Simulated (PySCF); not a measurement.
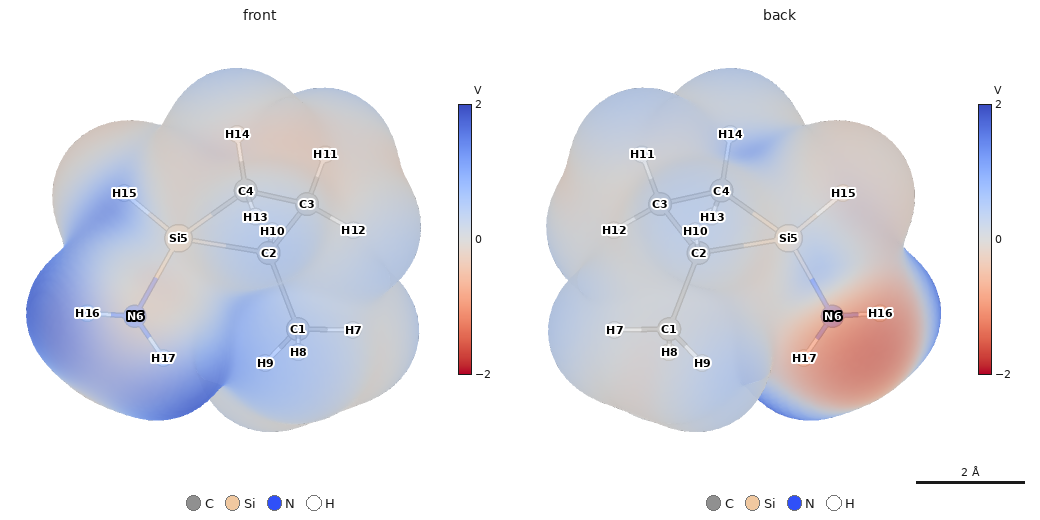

C4H11NSi. The molecular electrostatic potential painted on the density surface at 0.002 e/bohr³, seen from the front and from behind; red is negative and blue positive.

Geometry: GFN2-xTB.

Method: CAM-B3LYP/def2-SVPD, SCF density, gas phase (PySCF).

Input

```
{"job": {"kind": "uv", "xc": "CAM-B3LYP", "basis": "def2-SVPD", "nstates": 8, "ntriplets": 3}, "charge": 0, "multiplicity": 1}
C     -1.219109    -1.259110    -0.656541
C     -0.879917    -0.226151     0.408673
C     -0.942472     1.229403    -0.109583
C      0.546128     1.627854    -0.021707
Si     0.969988    -0.017760     0.865653
N      2.001682    -1.221728     0.194458
H     -2.266523    -1.182069    -0.950536
H     -0.608270    -1.111098    -1.545317
H     -1.042280    -2.265587    -0.283012
H     -1.551099    -0.379132     1.255577
H     -1.560885     1.857035     0.530875
H     -1.338716     1.290345    -1.123196
H      0.995113     1.755672    -1.005872
H      0.710178     2.555119     0.522711
H      1.351703     0.082165     2.272882
H      2.989300    -1.180480     0.381010
H      1.838181    -1.542447    -0.745985
```

Launched as:

```sh
OMP_NUM_THREADS=1 python probes_run.py task.json out
```

### Describe the electrostatic potential map.

The most negative region (about −1.3 V, or −30 kcal/mol for a unit charge) lies over N6, the most positive (about +1.6 V, or +37 kcal/mol for a unit charge) over H16 and H17. N6 is a likely acceptor of a hydrogen bond.

Time and hardware: the TDDFT CAM-B3LYP/def2-SVPD run behind this (17 atoms in its input) took 1.9 min on one thread of Intel Xeon at 2.5 GHz, with a peak memory of 0.97 GiB. The host was shared with other jobs.
